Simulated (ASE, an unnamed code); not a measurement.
# How settings change the result for SiC(110)/SiO2(011) interface (118 atoms), part 2 of 3

Aim: see how far forces and energy of SiC(110)/SiO2(011) interface (118 atoms) move when the settings change, and what each change costs. A setting counts as converged where the r.m.s. difference of forces stays under 1 % of the r.m.s. force.

unnamed code; Kohn-Sham DFT, PBE, PAW (set soft_2), plane waves.

The cell: 50 Si, 32 C and 36 O. The host structure and its lattice constant were typed by rule, without a check against the phase diagram.

So far. Step 3 (Functional revPBE): Forces differ from the reference by 51 meV/Å r.m.s., 4.0 % of their size. Step 4 (Dispersion D3(BJ)+ATM): Forces differ from the reference by 31 meV/Å r.m.s., 2.4 % of their size.

### Step 5. Cutoff 200 eV

A lower cutoff means fewer plane waves; the question is what that does to the forces. It goes from 420 to 200 eV.

This step: Kohn-Sham DFT, PBE, PAW (set soft_2), plane waves (unnamed code).

input.yaml reads:

```yaml
crystal:
  lattice:
    - [7.309, 0.0, 0.0]
    - [-2.34851, 13.88996, 0.0]
    - [0.0, 0.0, 23.90319]
  atoms:
    [... the 118 atom lines of step 2 ...]
kpoints:
  mp_grid: { grid: [2, 1, 1] }
hamiltonian:
  xc: pbe
scf:
  occupations: { method: gaussian, width: 0.025 }
output:
  forces: true
  populations: true
  dos:
    method: { smearing: { sigma: 0.1 } }
    de: 0.1
    projected:
      site_lists:
        C: [C]
        O: [O]
        Si: [Si]
        SiC: [0, 1, 2, 3, 4, 5, 6, 7, 8, 9, 10, 11, 12, 13, 14, 15, 16, 17, 18, 19, 20, 21, 22, 23, 24, 25, 26, 27, 28, 29, 30, 31, 32, 33, 34, 35, 36, 37, 38, 39, 40, 41, 42, 43, 44, 45, 46, 47, 48, 49, 50, 51, 52, 53, 54, 55, 56, 57, 58, 59, 60, 61, 62, 63]
        SiO2: [64, 65, 66, 67, 68, 69, 70, 71, 72, 73, 74, 75, 76, 77, 78, 79, 80, 81, 82, 83, 84, 85, 86, 87, 88, 89, 90, 91, 92, 93, 94, 95, 96, 97, 98, 99, 100, 101, 102, 103, 104, 105, 106, 107, 108, 109, 110, 111, 112, 113, 114, 115, 116, 117]
  eigenvalues: true
basis:
  ecutwfc: "200 eV"
```

Started as:

```bash
$ dft run input.yaml --threads 8 --pin off --max-ram 15872MiB --backend cpu --events-out ev --progress --plain --runs-dir out
```

Numbers of over 12 decimals in the logs are rounded to 6 here.

The program printed:

```text
Warning: basis.ecutwfc = 200 eV is below the records' recommended 420 eV, and the density's cutoff is lower with it unless basis.ecutrho_ratio is high enough to keep the records' density cutoff: compare with a run at a higher cutoff
[...]
Crystal: 118 atoms, lattice volume = 2426.693 Å³
Basis set: ecut = 200 eV, 15627 PW (Γ), exchange–correlation on 72×144×240 points (8 copies of the dense FFT grid, shifted against one another)
Bands: 390, of which v1, the nominal top of the filled ones, is band 272 counted from 1 (271 counted from 0)
Symmetry: 1 space group operations
[...]
k-points: 2
[...]
SCF iter   1: F=—  HF=-59969.226868 eV  |F-HF|=—  |Δ(HF+E_count)|=         —  Δρ=8.03e-2  dr2=1.04e2  ethr=1.77e-3  ⟨swp⟩=8.0  Hψ=3597  notcnv=0  defer=197
[...]
SCF iter  41: F=-59947.686094 eV  HF=-59947.686094 eV  |F-HF|=8.16e-9  |Δ(HF+E_count)|=   2.15e-9  Δρ=5.96e-7  dr2=1.65e-8  ethr=1.84e-11  ⟨swp⟩=2.0  Hψ=1825  notcnv=0
SCF 1 converged in 41 iterations: F = -59947.686094 eV  dr2 = 1.65e-8
[...]
SCF converged after 41 iterations
Free energy (F): -59947.686094 eV
[...]
Internal energy: -59947.680986 eV  (E = F + TS)
E sigma→0 (E₀):  -59947.683540 eV
Entropy (-TS):   -0.005108 eV (-0.043 meV/atom)
Fermi energy:    1.786976 eV
[...]
--- Forces (eV/Å), atoms counted from 1 ---
  atom   1  Si    -1.34736434     2.36683002     0.43326337
  atom   2  C      0.35658928    -1.02303369    -1.46423205
  atom   3  Si     0.86090645     0.36690106    -0.35308388
  atom   4  C      0.94646386    -0.20403485     0.30649760
  atom   5  Si     0.85861014    -0.68243764     1.54748006
  atom   6  C     -1.53418387    -0.38868867     0.42982228
  atom   7  Si     0.20827011    -1.12595843    -0.25140960
  atom   8  C     -1.35433592    -0.72665069    -1.88864323
  atom   9  Si    -0.86167980     2.31531202     0.98842317
  atom  10  C     -0.55296145     0.21897760    -0.25274641
  atom  11  Si     1.05329349    -1.77907101    -1.81970536
  atom  12  C     -0.23148221    -1.26078048    -0.31238862
  atom  13  Si     0.62774078    -0.14824452     0.84982960
  atom  14  C      0.65757814    -0.35396542     0.05931177
[...]
atom 117  O      0.03693916     0.75746925    -2.21365593
  atom 118  O     -0.04154988    -0.34340593     0.24782723
  max |Σ_I F_I| component: 3.44e-3 eV/Å
--- Band table (eV) ---
[...]
--- Löwdin populations: 118 sites ---
  site symbol       q [e]
     0     Si      2.9834
     1      C      4.9314
     2     Si      2.9143
[...]
117      O      6.8349
  spilling = 0.012045 (of n_electrons = 544.000000)
```

Elapsed: 33 s, on 8 threads of Arm Neoverse V2, shared host; peak memory 3.5 GiB; 4.2 min of CPU time.

The program notes that the cutoff lies under the one recommended for these potentials.

Forces differ from the reference by 276 meV/Å r.m.s., 21 % of their size, far over a tolerance of 1 %; the energy by +2511 meV/atom. The setting is coarser than the default on purpose.

### Step 6. Functional BLYP

BLYP pairs Becke exchange with LYP correlation, a common choice for molecules and liquids; it tends to underbind solids.

This step: Kohn-Sham DFT, BLYP, PAW (set soft_2), plane waves (unnamed code).

Edit input.yaml of step 5 so:

```diff
@@ -10,3 +10,3 @@
 hamiltonian:
-  xc: pbe
+  xc: blyp
 scf:
@@ -15,5 +15,5 @@
   forces: true
-  populations: true
+  populations: intrinsic
   dos:
-    method: { smearing: { sigma: 0.1 } }
+    method: { smearing: { sigma: 0.08 } }
     de: 0.1
@@ -27,3 +27 @@
   eigenvalues: true
-basis:
-  ecutwfc: "200 eV"
```

The program printed:

```text
[...]
Crystal: 118 atoms, lattice volume = 2426.693 Å³
Basis set: ecut = 420 eV, 47489 PW (Γ), exchange–correlation on 100×192×320 points (8 copies of the dense FFT grid, shifted against one another)
Bands: 390, of which v1, the nominal top of the filled ones, is band 272 counted from 1 (271 counted from 0)
Symmetry: 1 space group operations
[...]
k-points: 2
[...]
SCF iter   1: F=—  HF=-60528.590091 eV  |F-HF|=—  |Δ(HF+E_count)|=         —  Δρ=2.59e-2  dr2=1.28e2  ethr=1.77e-3  ⟨swp⟩=7.0  Hψ=3613  notcnv=0  defer=203
[...]
SCF iter  19: F=—  HF=-60524.642951 eV  |F-HF|=—  |Δ(HF+E_count)|=   4.88e-7  Δρ=2.27e-6  dr2=1.73e-7  ethr=9.76e-11  ⟨swp⟩=2.0  Hψ=1101  notcnv=0  defer=218
SCF iter  20: F=-60524.642951 eV  HF=-60524.642951 eV  |F-HF|=8.97e-8  |Δ(HF+E_count)|=   3.68e-7  Δρ=1.15e-6  dr2=5.22e-8  ethr=1.84e-11  ⟨swp⟩=30.5  Hψ=5994  notcnv=0
SCF 1 converged in 20 iterations: F = -60524.642951 eV  dr2 = 5.22e-8
[...]
SCF converged after 20 iterations
Free energy (F): -60524.642951 eV
[...]
Internal energy: -60524.632662 eV  (E = F + TS)
E sigma→0 (E₀):  -60524.637807 eV
Entropy (-TS):   -0.010289 eV (-0.087 meV/atom)
Fermi energy:    2.045374 eV
[...]
Σ components = -60524.642951   (vs F -60524.642951, Δ=0.00e0)
--- Forces (eV/Å), atoms counted from 1 ---
  atom   1  Si    -1.58181684     2.62150414     0.50354412
  atom   2  C      0.62753376    -1.44847888    -1.01340402
  atom   3  Si     0.79237913     0.46293220    -0.52202653
  atom   4  C      0.92357831    -0.30468628     0.30841625
[...]
atom 118  O      0.57170612    -0.03418511     0.16909167
  max |Σ_I F_I| component: 2.10e-4 eV/Å
--- Band table (eV) ---
[...]
--- intrinsic populations: 118 sites ---
  site symbol       q [e]
     0     Si      2.9991
     1      C      5.0442
     2     Si      2.9064
[...]
117      O      6.8907
  spilling = 0.000000 (of n_electrons = 544.000000)
```

Wall time 58 s (8 threads); peak memory 9.1 GiB.

Forces differ from the reference by 101 meV/Å r.m.s., 7.8 % of their size.

### Step 7. Other settings

The meta-GGA r2SCAN uses the kinetic energy density as well as the density and its gradient. Changed here: basis.xc_grid = 4, hamiltonian.xc = "r2scan" and kpoints.mp_grid.grid = [1, 1, 1].

This step: Kohn-Sham DFT, r2SCAN, PAW (set soft_2), plane waves (unnamed code).

Edit input.yaml of step 6 so:

```diff
@@ -8,5 +8,5 @@
 kpoints:
-  mp_grid: { grid: [2, 1, 1] }
+  mp_grid: { grid: [1, 1, 1] }
 hamiltonian:
-  xc: blyp
+  xc: r2scan
 scf:
@@ -27 +27,3 @@
   eigenvalues: true
+basis:
+  xc_grid: 4
```

The program printed:

```text
[...]
Crystal: 118 atoms, lattice volume = 2426.693 Å³
Basis set: ecut = 500 eV, 61635 PW (Γ), exchange–correlation on 216×432×720 points (64 copies of the dense FFT grid, shifted against one another)
Bands: 390, of which v1, the nominal top of the filled ones, is band 272 counted from 1 (271 counted from 0)
Symmetry: 1 space group operations
[...]
k-points: 1
[...]
SCF iter   1: F=—  HF=-60477.424498 eV  |F-HF|=—  |Δ(HF+E_count)|=         —  Δρ=1.83e-2  dr2=6.24e1  dr2_τ=1.06e1  ethr=1.77e-3  ⟨swp⟩=7.0  Hψ=1842  notcnv=0  defer=102
[...]
SCF iter  27: F=-60477.921602 eV  HF=-60477.921602 eV  |F-HF|=3.11e-8  |Δ(HF+E_count)|=   1.11e-8  Δρ=1.24e-6  dr2=7.80e-8  dr2_τ=2.08e-9  ethr=1.84e-11  ⟨swp⟩=23.0  Hψ=3293  notcnv=0
SCF 1 converged in 27 iterations: F = -60477.921602 eV  dr2 = 7.80e-8
[...]
SCF converged after 27 iterations
Free energy (F): -60477.921602 eV
[...]
Internal energy: -60477.902826 eV  (E = F + TS)
E sigma→0 (E₀):  -60477.912214 eV
Entropy (-TS):   -0.018775 eV (-0.159 meV/atom)
Fermi energy:    1.698173 eV
[...]
--- Forces (eV/Å), atoms counted from 1 ---
  atom   1  Si    -1.75995501     2.96921428     1.33914267
  atom   2  C      0.56679844    -1.79786137    -1.17460574
  atom   3  Si     1.13164278     0.28843206    -0.33402166
  atom   4  C      0.84496736    -0.21300484     0.33046011
  atom   5  Si     0.80621176    -0.56790375     1.47790399
  atom   6  C     -1.54124772    -0.44582001     0.23656353
  atom   7  Si     0.04446560    -0.98531410    -0.25973571
  atom   8  C     -1.16447542    -1.16192731    -2.37546253
  atom   9  Si    -1.20812190     3.09058334     1.86278552
  atom  10  C     -0.27872440    -0.57614541    -0.07313183
  atom  11  Si     0.97474841    -1.69736990    -1.80504557
  atom  12  C     -0.16471972    -1.40976515    -0.27135588
  atom  13  Si     0.51694679     0.00341341     0.75517911
  atom  14  C      0.51669706    -0.45557358     0.27090128
[...]
atom 117  O     -0.01236605     0.25284470    -2.52772296
  atom 118  O      0.45889314     0.13336972    -0.15297722
  max |Σ_I F_I| component: 1.76e-4 eV/Å
--- Band table (eV) ---
[...]
--- intrinsic populations: 118 sites ---
  site symbol       q [e]
     0     Si      2.9403
     1      C      5.0945
     2     Si      2.8885
[...]
117      O      6.9155
  spilling = 0.000000 (of n_electrons = 544.000000)
```

It took 76 s on 8 threads; peak memory 6.4 GiB.

Forces differ from the reference by 217 meV/Å r.m.s., 17 % of their size. Model and k-mesh changed together, so the shift can't be put down to either. The model changes along with numerical settings, so these numbers mix the two.

### Step 8. Cost against change

Each row is set against the plane-wave reference (Kohn-Sham DFT, PBE, PAW (set soft_2), plane waves; r.m.s. force component 1.29 eV/Å). Energies are set beside the reference only for runs with its functional, potentials and electron count. Times are for 8 threads of Arm Neoverse V2, shared host. The reference's time includes grids, which some other runs skip.

| run | Δ force, r.m.s. (meV/Å) | share of r.m.s. force (%) | Δ energy (meV/atom) | cycles | time | host memory (GiB) |
| --- | --- | --- | --- | --- | --- | --- |
| reference | - | - | - | 20 | 60 s | 9.1 |
| functional revPBE | 51.0 | 3.97 | - | 20 | 58 s | 9.1 |
| dispersion D3(BJ)+ATM | 31.3 | 2.43 | - | 20 | 57 s | 9.1 |
| cutoff 200 eV | 276 | 21.4 | 2511 | 41 | 33 s | 3.5 |
| functional BLYP | 101 | 7.85 | - | 20 | 58 s | 9.1 |
| basis.xc_grid = 4, hamiltonian.xc = "r2scan" and kpoints.mp_grid.grid = [1, 1, 1] | 217 | 16.9 | - | 27 | 76 s | 6.4 |

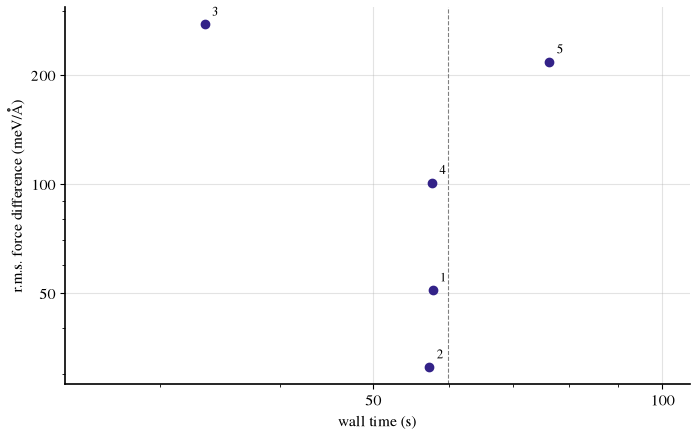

Force difference from the reference against wall time; the dashed line marks the reference's time. Points: 1 functional revPBE; 2 dispersion D3(BJ)+ATM; 3 cutoff 200 eV; 4 functional BLYP; 5 basis.xc_grid = 4, hamiltonian.xc = "r2scan" and kpoints.mp_grid.grid = [1, 1, 1].

### Step 9. What the reference run shows

The comparisons rest on this run, so its electronic structure is set out here.

Neighbours are counted within 2.51 Å (Si-Si), 1.98 Å (Si-O), 2.28 Å (Si-C), 1.73 Å (O-C).

Length of the force by element and coordination:

| element | coordination | atoms | mean length of the force (eV/Å) | spread | least | most |
| --- | --- | --- | --- | --- | --- | --- |
| C | all | 32 | 1.40 | 0.659 | 0.324 | 3.04 |
| C | 3 | 13 | 1.48 | 0.594 | 0.324 | 2.66 |
| C | 4 | 19 | 1.35 | 0.696 | 0.524 | 3.04 |
| O | all | 36 | 1.74 | 0.937 | 0.159 | 3.65 |
| O | 1 | 3 | 0.715 | 0.238 | 0.483 | 1.04 |
| O | 2 | 32 | 1.78 | 0.878 | 0.159 | 3.65 |
| O | 3 | 1 | 3.64 | 0 | 3.64 | 3.64 |
| Si | all | 50 | 2.46 | 1.15 | 0.375 | 6.02 |
| Si | 3 | 17 | 2.84 | 0.609 | 1.50 | 3.91 |
| Si | 4 | 33 | 2.26 | 1.30 | 0.375 | 6.02 |

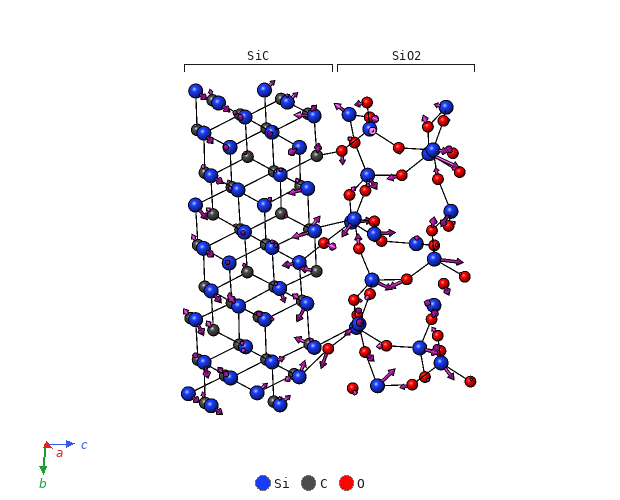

Forces as arrows; the longest in the cell is 6.02 eV/Å. Bonds to atoms that aren't drawn are left out. Some periodic images of atoms are drawn too.

Löwdin charges by element and coordination (they lack the spilled electrons, 0.062 e an atom on average):

| element | coordination | atoms | mean charge (e) | spread | least | most |
| --- | --- | --- | --- | --- | --- | --- |
| C | all | 32 | -0.928 | 0.0879 | -1.01 | -0.559 |
| C | 3 | 13 | -0.907 | 0.0352 | -0.944 | -0.808 |
| C | 4 | 19 | -0.943 | 0.108 | -1.01 | -0.559 |
| O | all | 36 | -0.755 | 0.0477 | -0.799 | -0.544 |
| O | 1 | 3 | -0.773 | 0.0037 | -0.778 | -0.769 |
| O | 2 | 32 | -0.758 | 0.0418 | -0.799 | -0.544 |
| O | 3 | 1 | -0.598 | 0 | -0.598 | -0.598 |
| Si | all | 50 | 1.28 | 0.326 | 0.782 | 1.81 |
| Si | 3 | 17 | 1.14 | 0.260 | 0.841 | 1.65 |
| Si | 4 | 33 | 1.36 | 0.333 | 0.782 | 1.81 |

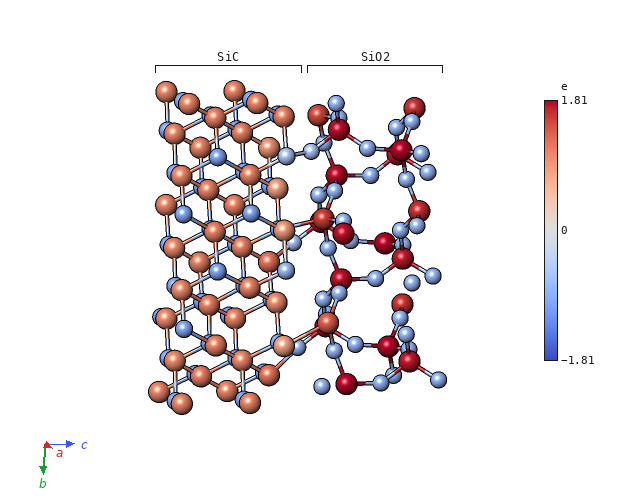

Atoms coloured by Löwdin charge. Bonds to atoms that aren't drawn are left out. Some periodic images of atoms are drawn too.

By region:

| region | atoms | mean length of the force (eV/Å) |
| --- | --- | --- |
| SiC | 64 | 1.74 |
| SiO2 | 54 | 2.21 |

States in the cell by windows of 1 eV, zero at the Fermi level; the larger projections on atomic orbitals stand beside the total:

| from (eV) | to (eV) | total | SiC | SiO2 | O p | Si p | C p | Si s |
| --- | --- | --- | --- | --- | --- | --- | --- | --- |
| -14 | -13 | 15.6 | 14.3 | 1.3 | 0.8 | 3.9 | 1.1 | 3.7 |
| -13 | -12 | 19.6 | 16.5 | 3.0 | 2.0 | 4.7 | 1.2 | 3.9 |
| -12 | -11 | 22.3 | 14.6 | 7.5 | 5.1 | 4.7 | 0.9 | 3.7 |
| -11 | -10 | 15.6 | 6.4 | 9.1 | 6.4 | 2.8 | 0.5 | 2.1 |
| -10 | -9 | 16.9 | 3.0 | 13.8 | 10.4 | 2.7 | 1.2 | 1.7 |
| -9 | -8 | 32.7 | 14.0 | 18.3 | 14.4 | 6.2 | 6.7 | 4.0 |
| -8 | -7 | 35.4 | 18.6 | 16.5 | 13.3 | 6.2 | 8.8 | 4.8 |
| -7 | -6 | 35.9 | 16.8 | 18.6 | 16.2 | 5.7 | 8.3 | 2.7 |
| -6 | -5 | 51.9 | 18.9 | 32.2 | 28.7 | 8.2 | 10.3 | 1.6 |
| -5 | -4 | 59.7 | 22.9 | 35.9 | 33.5 | 8.1 | 13.4 | 1.8 |
| -4 | -3 | 59.6 | 32.1 | 26.7 | 25.5 | 10.6 | 20.2 | 1.3 |
| -3 | -2 | 36.3 | 26.0 | 9.7 | 9.2 | 6.7 | 18.4 | 0.7 |
| -2 | -1 | 20.4 | 12.7 | 7.2 | 6.1 | 3.1 | 9.5 | 0.6 |
| -1 | 0 | 40.2 | 24.7 | 14.3 | 11.8 | 6.0 | 17.8 | 1.5 |
| 0 | 1 | 25.5 | 18.3 | 6.5 | 2.7 | 11.2 | 5.9 | 3.9 |
| 1 | 2 | 9.6 | 7.8 | 1.2 | 0.3 | 4.0 | 2.8 | 1.2 |
| 2 | 3 | 7.8 | 5.5 | 1.4 | 0.4 | 3.2 | 1.2 | 0.9 |
| 3 | 4 | 16.0 | 10.9 | 1.9 | 0.4 | 6.7 | 2.3 | 1.2 |
| 4 | 5 | 23.0 | 13.0 | 4.4 | 0.6 | 8.8 | 3.4 | 2.3 |

The curve was stored every 0.10 eV, coarse against its broadening of 0.08 eV, so these counts are rough.

Between -24 and -14 eV lie 83 more states.

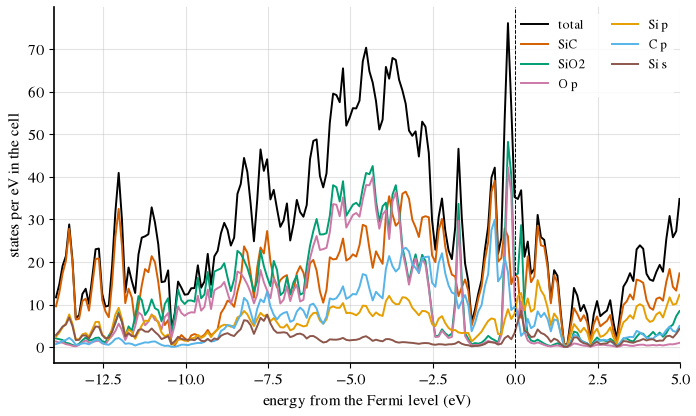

Total and projected density of states, with the broadening of the input.

The levels nearest the highest filled one (over half full), pooled over k-points and spins:

| level less the highest filled one (eV) | occupation |
| --- | --- |
| -0.115 | 2 |
| -0.109 | 2 |
| -0.0964 | 2 |
| -0.0834 | 2 |
| -0.0378 | 2.00 |
| 0 | 1.69 |
| 0.0375 | 0.267 |
| 0.0543 | 0.039 |
| 0.0642 | 0.009 |
| 0.148 | 0 |
| 0.161 | 0 |
| 0.167 | 0 |

Planar average of the electrostatic potential energy along the normal, with the Fermi level as zero, after a running mean with a triangular window 4 Å wide at its base:

| height (Å) | potential energy (eV) |
| --- | --- |
| 0.0 | 5.64 |
| 0.9 | 5.49 |
| 1.9 | 5.31 |
| 2.8 | 5.11 |
| 3.7 | 4.34 |
| 4.8 | 0.47 |
| 5.7 | -4.44 |
| 6.7 | -7.82 |
| 7.6 | -8.85 |
| 8.5 | -8.54 |
| 9.6 | -8.56 |
| 10.5 | -7.67 |
| 11.4 | -5.71 |
| 12.4 | -5.51 |
| 13.3 | -5.71 |
| 14.2 | -3.56 |
| 15.2 | -2.34 |
| 16.1 | -4.01 |
| 17.0 | -3.42 |
| 18.1 | 1.48 |
| 19.0 | 5.01 |
| 20.0 | 6.13 |
| 20.9 | 6.13 |
| 21.8 | 5.98 |
| 22.9 | 5.81 |
| 23.8 | 5.66 |

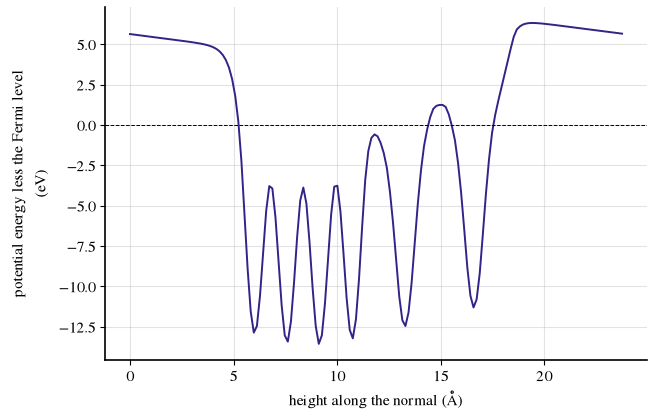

Planar average of the electrostatic potential energy; the dashed line is the Fermi level.

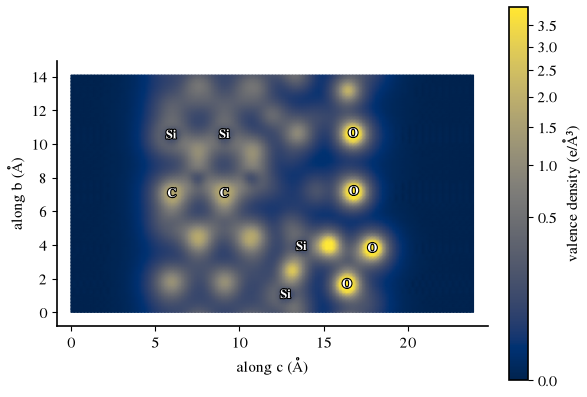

Valence density in the cb plane at fractional x = 0.232, with atoms of Si and C and O within 0.2 Å of it. It is the smooth field of the valence electrons, not physical close to the nuclei. The colour scale is stretched toward low values.

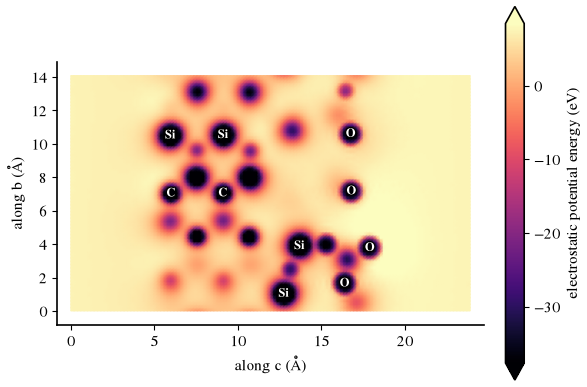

Electrostatic potential energy in the cb plane at fractional x = 0.232, with atoms of Si and C and O within 0.2 Å of it. With pseudopotentials it is smooth inside the atoms' cores, unlike the true potential.

Mean Löwdin charges: C -0.93, O -0.75, Si +1.28 e (they miss 1.3 % of the electrons, so they add up to more than the cell's charge). Just under the Fermi level the largest share is O p (51 % of the projected weight), just over it Si p (39 % of the projected weight). The potential slopes across the vacuum by 0.17 eV/Å: the slab bears a dipole, and with periodic images along the normal there is no flat vacuum level to read.

(Part 2 of 3 ends here.)

[Logs are printed without paths, hosts, clocks, repeated set-up lines and the standing remarks that a program may print on its own settings, such as how far it seeks lower states.]

[Hosts, paths, dates, database ids (printed as entryN), source tags and the programs' standing remarks are cut or masked in the printed files.]
